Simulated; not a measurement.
# Dielectric response of SiC (10-10) films, part 4 of 5

How well do thin wurtzite SiC (10-10) films screen a perpendicular field?

Plane-wave DFT, PBE, built-in PAW (the session's first sound run).

So far. Step 14 (Response with the atoms held, 16 atoms, units 4): The induced dipole is that of a conductor 10.12 Å thick. Step 15 (Relaxation, 24 atoms, units 6): The gap is 1.56 eV, with the valence edge 5.61 eV and the conduction edge 4.05 eV under the upper vacuum level.

## Step 17: Single point on the relaxed film, 24 atoms, units 6

The next thickness, treated alike, so that differences show the interior and the faces cancel.

Input file input.yaml:

```yaml
crystal:
  lattice:
    - [3.08, 0.0, 0.0]
    - [0.0, 5.05, 0.0]
    - [0.0, 0.0, 32.2259106328]
  atoms:
    - { symbol: Si, position: [0.0, 0.0218304488, 0.2859069411] }
    - { symbol: C, position: [0.0, 0.3637861677, 0.2805939005] }
    - { symbol: Si, position: [0.5, 0.4891574318, 0.3036769678] }
    - { symbol: C, position: [0.5, 0.8636528793, 0.3048905088] }
    - { symbol: Si, position: [0.5, 0.0037720378, 0.3619082265] }
    - { symbol: C, position: [0.5, 0.377537803, 0.3613656875] }
    - { symbol: Si, position: [0.0, 0.4985230356, 0.3888902813] }
    - { symbol: C, position: [0.0, 0.8757858605, 0.3889390447] }
    - { symbol: Si, position: [0.0, 0.0014347942, 0.4445627861] }
    - { symbol: C, position: [0.0, 0.3771015519, 0.4446327027] }
    - { symbol: Si, position: [0.5, 0.5005494077, 0.4723112551] }
    - { symbol: C, position: [0.5, 0.8768685001, 0.472185233] }
    - { symbol: Si, position: [0.5, 0.000549411, 0.5276887466] }
    - { symbol: C, position: [0.5, 0.3768685028, 0.5278147671] }
    - { symbol: Si, position: [0.0, 0.5014347981, 0.5554372156] }
    - { symbol: C, position: [0.0, 0.877101556, 0.5553672966] }
    - { symbol: Si, position: [0.0, -0.0014769524, 0.6111097196] }
    - { symbol: C, position: [0.0, 0.3757858731, 0.6110609536] }
    - { symbol: Si, position: [0.5, 0.5037720531, 0.6380917744] }
    - { symbol: C, position: [0.5, 0.8775378178, 0.6386343107] }
    - { symbol: Si, position: [0.5, -0.0108425425, 0.6963230335] }
    - { symbol: C, position: [0.5, 0.3636529031, 0.6951094888] }
    - { symbol: Si, position: [0.0, 0.52183047, 0.7140930596] }
    - { symbol: C, position: [0.0, 0.8637861917, 0.719406099] }
kpoints:
  mp_grid: { grid: [8, 6, 1] }
hamiltonian:
  xc: pbe
scf:
  occupations: { method: fixed }
  convergence: { dr2_threshold: 1.0e-09 }
efield:
  axis: 3
  dipole_correction: true
  ramp_position: 0.97
  ramp_width: 0.06
output:
  eigenvalues: true
  dos: { projected: true, e_range: [-7, 7] }
  write_potential: true
  write_density: true
  volumetric_format: npy
checkpoint:
  write: end6.run
  compress: false
  write_wavefunctions: false
```

Launch:

```sh
dft run input.yaml --threads 4 --pin off --max-ram 8192MiB --backend cpu --events-out ev --progress --plain --runs-dir out
```

Numbers of over 12 decimals in the logs are rounded to 6 here.

The log of the run:

```text
[...]
Crystal: 24 atoms, lattice volume = 501.242 Å³
Basis set: ecut = 420 eV, 9773 PW (Γ)
Bands: 72, of which v1, the nominal top of the filled ones, is band 48 counted from 1 (47 counted from 0)
Symmetry: 2 space group operations
k-points: 20 of 48 (time reversal used)
[...]
k-point 0: bands = [... 44 lower, 1.7195, 1.8117, 1.9110, 1.9318, 4.6117, 4.6550, 4.8471, 5.1499, ... 20 higher]
  k-point 1: bands = [... 44 lower, 1.5813, 1.6409, 1.7595, 1.7946, 4.6038, 4.6221, 4.8935, 5.1381, ... 20 higher]
  k-point 2: bands = [... 44 lower, 1.2501, 1.4984, 1.6257, 1.7218, 4.3883, 4.3984, 5.0619, 5.1309, ... 20 higher]
  k-point 19: bands = [... 44 lower, -0.0369, -0.0369, 1.6789, 1.6789, 3.4870, 3.4870, 5.4604, 5.4604, ... 20 higher]
[key lines of the parts left out:]
SCF converged after 10 iterations
Free energy (F): -10641.208400 eV
Fermi energy:    1.931810 eV
Dipole field:    D = 0.000002 V/Å  (p = 0.000007 e·Å, saw-weighted, corrected)
Work function:   Φ+ = 5.6100 eV   Φ− = 5.6100 eV
```

The job ended after 45 s (4 threads of Arm Neoverse V1, shared host; peak memory 1.5 GiB; 2.9 min of CPU time).

Running mean over 2.667 Å of the planar mean; the ramp of the sawtooth is left out. Table of electron's electrostatic potential energy less the highest filled level by z:

```
z (Å)  electron's electrostatic potential energy less the highest filled level (eV)
  5.0                                                                          5.61
  7.5                                                                          3.48
 10.0                                                                         -8.08
 12.5                                                                         -7.68
 15.0                                                                         -7.68
 17.5                                                                         -7.68
 20.0                                                                         -7.67
 22.5                                                                         -7.73
 25.0                                                                          4.57
 27.5                                                                          5.61
```

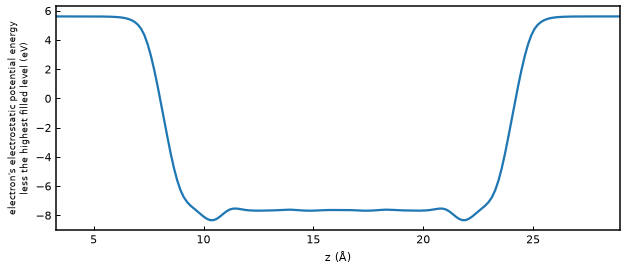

Electron's electrostatic potential energy less the highest filled level against z.

The gap is 1.56 eV, with the valence edge 5.61 eV and the conduction edge 4.05 eV under the upper vacuum level.

## Step 18: Atoms held, 24 atoms, units 6, field 0.05 V/Å

Edit input.yaml of step 17 so:

```diff
@@ -36,3 +36,3 @@
   occupations: { method: fixed }
-  convergence: { dr2_threshold: 1.0e-09 }
+  convergence: { dr2_threshold: 1.0e-10 }
 efield:
@@ -42,5 +42,4 @@
   ramp_width: 0.06
+  amplitude: 0.05
 output:
-  eigenvalues: true
-  dos: { projected: true, e_range: [-7, 7] }
   write_potential: true
@@ -48,5 +47 @@
   volumetric_format: npy
-checkpoint:
-  write: end6.run
-  compress: false
-  write_wavefunctions: false
```

The log of the run:

```text
[...]
Crystal: 24 atoms, lattice volume = 501.242 Å³
Basis set: ecut = 420 eV, 9773 PW (Γ)
Bands: 72, of which v1, the nominal top of the filled ones, is band 48 counted from 1 (47 counted from 0)
Symmetry: 2 space group operations
k-points: 20 of 48 (time reversal used)
[...]
k-point 0: bands = [... 44 lower, 1.7183, 1.8021, 1.9134, 1.9425, 4.5821, 4.6826, 4.8464, 5.1512, ... 20 higher]
  k-point 1: bands = [... 44 lower, 1.5803, 1.6285, 1.7722, 1.7968, 4.5616, 4.6638, 4.8911, 5.1396, ... 20 higher]
  k-point 2: bands = [... 44 lower, 1.2492, 1.5005, 1.6117, 1.7360, 4.3419, 4.4445, 5.0591, 5.1312, ... 20 higher]
  k-point 19: bands = [... 44 lower, -0.0619, -0.0101, 1.6336, 1.7239, 3.4428, 3.5310, 5.4570, 5.4621, ... 20 higher]
[key lines of the parts left out:]
SCF converged after 14 iterations
Free energy (F): -10641.209979 eV
Fermi energy:    1.943935 eV
Dipole field:    D = 0.022804 V/Å  (p = 0.063167 e·Å, saw-weighted, corrected)
```

Elapsed: 51 s, on 4 threads; peak memory 1.4 GiB; 3.3 min of CPU time.

The dipole is 0.0632 e·Å, and the gap on the mesh 1.499 eV.

## Step 19: Atoms held, 24 atoms, units 6, field -0.05 V/Å

Edit input.yaml of step 18 so:

```diff
@@ -42,3 +42,3 @@
   ramp_width: 0.06
-  amplitude: 0.05
+  amplitude: -0.05
 output:
```

The log of the run:

```text
[...]
Crystal: 24 atoms, lattice volume = 501.242 Å³
Basis set: ecut = 420 eV, 9773 PW (Γ)
Bands: 72, of which v1, the nominal top of the filled ones, is band 48 counted from 1 (47 counted from 0)
Symmetry: 2 space group operations
k-points: 20 of 48 (time reversal used)
[...]
k-point 0: bands = [... 44 lower, 1.7183, 1.8021, 1.9134, 1.9425, 4.5821, 4.6826, 4.8464, 5.1512, ... 20 higher]
  k-point 1: bands = [... 44 lower, 1.5803, 1.6285, 1.7722, 1.7968, 4.5616, 4.6638, 4.8911, 5.1396, ... 20 higher]
  k-point 2: bands = [... 44 lower, 1.2492, 1.5005, 1.6117, 1.7360, 4.3419, 4.4445, 5.0591, 5.1312, ... 20 higher]
  k-point 19: bands = [... 44 lower, -0.0619, -0.0101, 1.6336, 1.7239, 3.4428, 3.5310, 5.4570, 5.4621, ... 20 higher]
[key lines of the parts left out:]
SCF converged after 14 iterations
Free energy (F): -10641.209979 eV
Fermi energy:    1.943936 eV
Dipole field:    D = -0.022804 V/Å  (p = -0.063167 e·Å, saw-weighted, corrected)
```

Elapsed: 51 s, on 4 threads; peak memory 1.4 GiB.

The dipole is -0.0632 e·Å, and the gap on the mesh 1.499 eV.

## Step 20: Response with the atoms held, 24 atoms, units 6

This step: plane-wave DFT, PBE, built-in PAW; response to a field along the normal, atoms held.

Local field over the applied field, running mean. From the potentials at -0.05 and 0.05 V/Å; running mean over 2.667 Å, taken twice. Local field over applied field against z:

```
z (Å)  local field over applied field
    6                           0.922
    8                           0.490
   10                           0.134
   12                           0.124
   14                           0.137
   16                           0.140
   18                           0.137
   20                           0.126
   22                           0.123
   24                           0.429
   26                           0.894
   28                           0.996
```

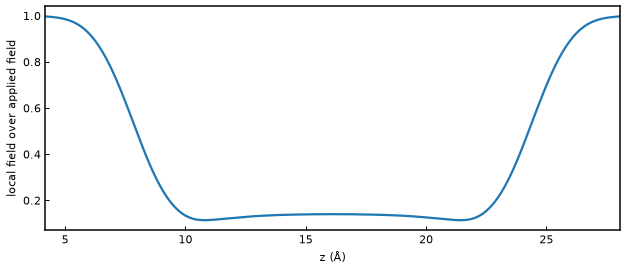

Local field over applied field against z.

The induced dipole is that of a conductor 14.70 Å thick.

## Step 21: Relaxing in the field, 24 atoms, units 6, field 0.05 V/Å

This step: plane-wave DFT, PBE, built-in PAW.

The same pair of relaxations in the field for this thickness.

Edit input.yaml of step 19 so:

```diff
@@ -42,3 +42,6 @@
   ramp_width: 0.06
-  amplitude: -0.05
+  amplitude: 0.05
+relax:
+  f_tol: 0.0006
+  max_steps: 70
 output:
```

The log of the run:

```text
[...]
Crystal: 24 atoms, lattice volume = 501.242 Å³
Basis set: ecut = 420 eV, 9773 PW (Γ), exchange–correlation on 48×72×432 points (8 copies of the dense FFT grid, shifted against one another)
Bands: 72, of which v1, the nominal top of the filled ones, is band 48 counted from 1 (47 counted from 0)
Symmetry: 2 space group operations
k-points: 20 of 48 (time reversal used)
[...]
- { symbol: Si, position: [0.0, -0.00147506, 0.611115] }
    - { symbol: C, position: [0.0, 0.375791, 0.611056] }
    - { symbol: Si, position: [0.5, 0.503758, 0.638113] }
    - { symbol: C, position: [0.5, 0.877522, 0.638615] }
    - { symbol: Si, position: [0.5, -0.010867, 0.696324] }
    - { symbol: C, position: [0.5, 0.363616, 0.695106] }
    - { symbol: Si, position: [0.0, 0.521724, 0.714120] }
    - { symbol: C, position: [0.0, 0.863679, 0.719365] }
[key lines of the parts left out:]
SCF converged after 6 iterations
Free energy (F): -10641.210341 eV
Fermi energy:    1.937403 eV
Dipole field:    D = 0.023936 V/Å  (p = 0.066304 e·Å, saw-weighted, corrected)
```

It took 1.8 min on 4 threads; peak memory 1.2 GiB; 7.1 min of CPU time.

Hardly anything moved in the relaxation; the energy changed by under 0.2 meV an atom.

The relaxation took 4 steps and lowered the energy by 7.8e-5 eV; the largest force on the free atoms ends at 3.5e-4 eV/Å.

The dipole is 0.0663 e·Å, and the gap on the mesh 1.522 eV.

## Step 22: Relaxing in the field, 24 atoms, units 6, field -0.05 V/Å

The opposite sign, again from the field-free geometry; the difference of the two cancels what relaxes without a field.

Edit input.yaml of step 21 so:

```diff
@@ -42,3 +42,3 @@
   ramp_width: 0.06
-  amplitude: 0.05
+  amplitude: -0.05
 relax:
```

The log of the run:

```text
[...]
Crystal: 24 atoms, lattice volume = 501.242 Å³
Basis set: ecut = 420 eV, 9773 PW (Γ), exchange–correlation on 48×72×432 points (8 copies of the dense FFT grid, shifted against one another)
Bands: 72, of which v1, the nominal top of the filled ones, is band 48 counted from 1 (47 counted from 0)
Symmetry: 2 space group operations
k-points: 20 of 48 (time reversal used)
[...]
- { symbol: Si, position: [0.0, -0.00147385, 0.611102] }
    - { symbol: C, position: [0.0, 0.375791, 0.611066] }
    - { symbol: Si, position: [0.5, 0.503793, 0.638071] }
    - { symbol: C, position: [0.5, 0.877549, 0.638647] }
    - { symbol: Si, position: [0.5, -0.010804, 0.696320] }
    - { symbol: C, position: [0.5, 0.363699, 0.695110] }
    - { symbol: Si, position: [0.0, 0.521920, 0.714064] }
    - { symbol: C, position: [0.0, 0.863877, 0.719440] }
[key lines of the parts left out:]
SCF converged after 6 iterations
Free energy (F): -10641.210341 eV
Fermi energy:    1.937402 eV
Dipole field:    D = -0.023936 V/Å  (p = -0.066304 e·Å, saw-weighted, corrected)
```

Elapsed: 1.8 min, on 4 threads; peak memory 1.2 GiB; 7 min of CPU time.

Hardly anything moved in the relaxation; the energy changed by under 0.2 meV an atom.

The relaxation took 4 steps and lowered the energy by 7.8e-5 eV; the largest force on the free atoms ends at 3.5e-4 eV/Å.

The dipole is -0.0663 e·Å, and the gap on the mesh 1.522 eV.

## Step 23: Response with the atoms relaxed, 24 atoms, units 6

This step: plane-wave DFT, PBE, built-in PAW; response to a field along the normal, atoms relaxed.

This step gave:

- equivalent conductor thickness p/(ε₀AE): 15.43 Å
- inner field over outer field: 0.09540
- local ε in the middle: 10.48

Local field over the applied field, running mean. From the potentials at -0.05 and 0.05 V/Å; running mean over 2.667 Å, taken twice. Local field over applied field against z:

```csv
z (Å),local field over applied field
6,0.921
8,0.462
10,0.0849
12,0.0790
14,0.0952
16,0.0951
18,0.0959
20,0.0855
22,0.0782
24,0.397
26,0.892
28,0.997
```

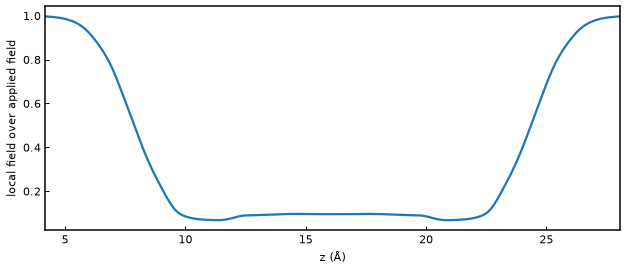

Local field over applied field, plotted against z.

The induced dipole is that of a conductor 15.43 Å thick.

## Step 24: Electronic ε from the series

This step: plane-wave DFT, PBE, built-in PAW; permittivity from the thickness series, atoms held.

Each added layer adds t(1 − 1/ε) to the dipole term, so the slope against thickness gives ε without a choice of where the film ends.

Numbers from this step:

```yaml
slope: 0.8539
intercept_of_the_fit: 2.623 Å
eps_of_the_interior: 6.844
```

Table of equivalent conductor thickness by distance between the outer atoms:

```csv
distance between the outer atoms (Å),equivalent conductor thickness (Å)
6.09,7.83
8.78,10.1
14.14,14.7
```

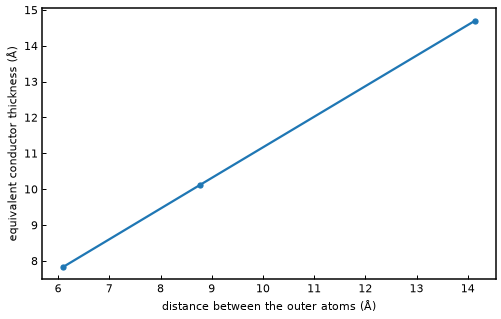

Equivalent conductor thickness, plotted against distance between the outer atoms.

By hand, from the thinnest and the thickest film: slope = (14.697 − 7.826) / (14.141 − 6.095) = 0.854, so ε = 1/(1 − 0.854) = 6.85.

## Step 25: Static ε from the series

This step: plane-wave DFT, PBE, built-in PAW; permittivity from the thickness series, atoms relaxed.

The same fit for the relaxed films. The nearer its slope lies to 1, the more ε hangs on small errors.

This step gave:

```yaml
slope: 0.9041
intercept_of_the_fit: 2.643 Å
eps_of_the_interior: 10.42
```

The equivalent conductor thickness by distance between the outer atoms:

```
distance between the outer atoms (Å)  equivalent conductor thickness (Å)
                                6.09                                8.15
                               14.14                                15.4
```

By hand, from the thinnest and the thickest film: slope = (15.427 − 8.153) / (14.141 − 6.095) = 0.904, so ε = 1/(1 − 0.904) = 10.4. One nm of such a film has the capacitance of 3.9/10.4 = 0.37 nm of SiO₂ (its equivalent oxide thickness).

## Step 26: The bulk crystal

This step: plane-wave DFT, PBE, built-in PAW.

System of this step: wurtzite SiC. The structure is hexagonal, space group P6_3mc (No. 186). Conventional cell: a = 3.080 Å, b = 3.080 Å, c = 5.050 Å, α = 90.00°, β = 90.00°, γ = 120.00°. Nearest to Si lie 4 C at 1.89 Å. Nearest to C lie 4 Si at 1.89 Å. Farther neighbours are not listed.

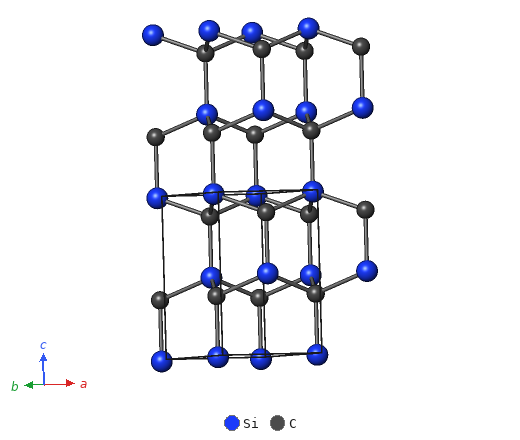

The cell of this step (silicon blue, carbon dark grey). 2×2×2 cells are drawn. Some periodic images of atoms are drawn too.

Band edges are better read in the bulk than in a thin slab, where confinement and surface states shift them. The bulk run gives them against its mean potential.

Input file input.yaml:

```yaml
crystal:
  lattice:
    - [3.08, 0.0, 0.0]
    - [-1.54, 2.6673582437, 0.0]
    - [0.0, 0.0, 5.05]
  atoms:
    - { symbol: Si, position: [0.3333333333, 0.6666666667, 0.0] }
    - { symbol: Si, position: [0.6666666667, 0.3333333333, 0.5] }
    - { symbol: C, position: [0.3333333333, 0.6666666667, 0.375] }
    - { symbol: C, position: [0.6666666667, 0.3333333333, 0.875] }
kpoints:
  mp_grid: { grid: [10, 10, 6] }
  band_path: { path: [VBM, CBM], npoints: 1 }
hamiltonian:
  xc: pbe
scf:
  occupations: { method: fixed }
  convergence: { dr2_threshold: 1.0e-09 }
output:
  eigenvalues: true
checkpoint:
  write: bulk.run
  compress: false
  write_wavefunctions: false
```

The log of the run:

```text
[...]
Crystal: 4 atoms, lattice volume = 41.488 Å³
Basis set: ecut = 420 eV, 785 PW (Γ)
Bands: 12, of which v1, the nominal top of the filled ones, is band 8 counted from 1 (7 counted from 0)
Symmetry: 12 space group operations
[...]
k-points: 56 of 600 (time reversal used)
[...]
SCF iter   1: F=—  HF=-1774.304211 eV  |F-HF|=—  |Δ(HF+E_count)|=         —  Δρ=2.58e-3  dr2=2.93e-3  ethr=1.77e-3  ⟨swp⟩=4.3  Hψ=3877  notcnv=0  defer=111
[...]
SCF iter   6: F=-1774.304144 eV  HF=-1774.304144 eV  |F-HF|=1.84e-10  |Δ(HF+E_count)|=   1.25e-8  Δρ=7.32e-7  dr2=1.27e-10  ethr=6.25e-12  ⟨swp⟩=4.5  Hψ=2724  notcnv=0
SCF 1 converged in 6 iterations: F = -1774.304144 eV  dr2 = 1.27e-10
[...]
SCF converged after 6 iterations
Free energy (F): -1774.304144 eV
[...]
Internal energy: -1774.304144 eV  (E = F + TS)
E sigma→0 (E₀):  -1774.304144 eV
Fermi energy:    9.604416 eV
[...]
--- Band table (eV; the first three rows and the last of 56) ---
  k-point 0: bands = [... 4 lower, 8.2817, 9.4641, 9.6044, 9.6044, 14.3557, 15.7720, 16.2387, 16.2387]
  k-point 1: bands = [... 4 lower, 8.3578, 8.7328, 9.5008, 9.5008, 14.4820, 16.2849, 16.2849, 16.3063]
  k-point 2: bands = [... 4 lower, 8.5732, 8.5732, 9.2305, 9.2305, 14.8552, 16.2060, 16.4892, 16.4892]
  k-point 55: bands = [... 4 lower, 4.1909, 4.1909, 7.8054, 7.8054, 14.5365, 14.5365, 15.8418, 15.8418]
```

The job ended after 2.1 s (4 threads; peak memory 0.32 GiB; 7.6 s of CPU time).

This step gave:

| Quantity | Value |
| --- | --- |
| gap on the k-mesh | 2.413 eV |
| gap along the path | 2.258 eV |
| smallest direct gap along the path | 4.751 eV |
| gap, the smaller of path and mesh | 2.258 eV |

The gap is 2.26 eV.

## Step 27: Band edges against the vacuum, levels PBE

This step: plane-wave DFT, PBE, built-in PAW; band edges against the vacuum, bulk levels by PBE.

System of this step: SiC (10-10), 6 units. The cell holds 24 atoms: 12 Si and 12 C. Cell: a = 3.080 Å, b = 5.050 Å, c = 32.226 Å, α = 90.0°, β = 90.0°, γ = 90.0°. It derives from SiC (wurtzite SiC). Vacuum lies along c.

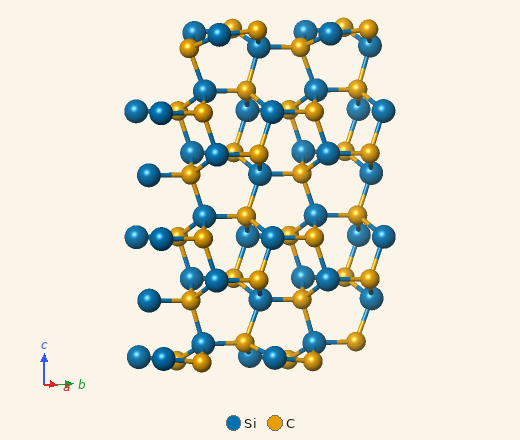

The cell of this step (silicon blue, carbon orange). 1×2×1 cells are drawn. Some periodic images of atoms are drawn too.

The averaged potential in the middle of the thickest slab ties the bulk's levels to the vacuum level.

Input file align.yaml:

```yaml
surface:
  bulk: { run: bulk.run }
  slab: { run: end6.run, axis: 3 }
  face: plus
  period: 2.66736
```

Launch:

```sh
dft align-bands align.yaml -- --threads 4 --pin off
```

The log of the run:

```text
plus face
ionisation energy 5.559 eV
electron affinity 3.301 eV
  bulk: levels by pbe on the potential of pbe; from 14.78 to 17.45 Å its average varies by 0.0484 eV and climbs by -0.0000; the bulk's density to 0.46 % (its layers are strained against the bulk's: take a thicker slab or side, or run the bulk at their strain)
  vacuum: slopes by 0.0000 eV/Å; line-up 13.2649 eV
  the slab's own level stands -0.051 eV from the bulk's
  of the slab's run: its band edges are its mesh's, and a band can turn off it. A run with kpoints.band_path: { path: [VBM, CBM], npoints: 1 } finds the zone's; the potential's macroscopic average varies by 0.0484 eV from 14.779 to 17.447 Å, more than 0.03 eV: the crystal is too thin there to have an interior, or the window reaches out of it, or the period is not the layers'
```

Run time: 0.07 s. Hardware: 4 threads.

Numbers from this step:

```yaml
ionisation_energy: 5.559 eV
electron_affinity: 3.301 eV
slab_level_shift: -0.05087 eV
```

Check by hand: ionisation energy less affinity, 5.56 − (3.30) = 2.26 eV, is the bulk gap at this level.

The program warns that the averaged potential varies by 0.05 eV in the slab's middle, which these edges carry as an error.

(Part 4 of 5 ends here.)

[Logs are printed without paths, hosts, clocks, repeated set-up lines and the standing remarks that a program may print on its own settings, such as how far it seeks lower states.]

[Hosts, paths, dates, database ids (printed as entryN), source tags and the programs' standing remarks are cut or masked in the printed files.]

[Maps of the electrostatic potential energy from the program leave out the sawtooth potential of an applied field or a dipole correction, so their vacuum need not be flat; planar profiles and work functions include it.]
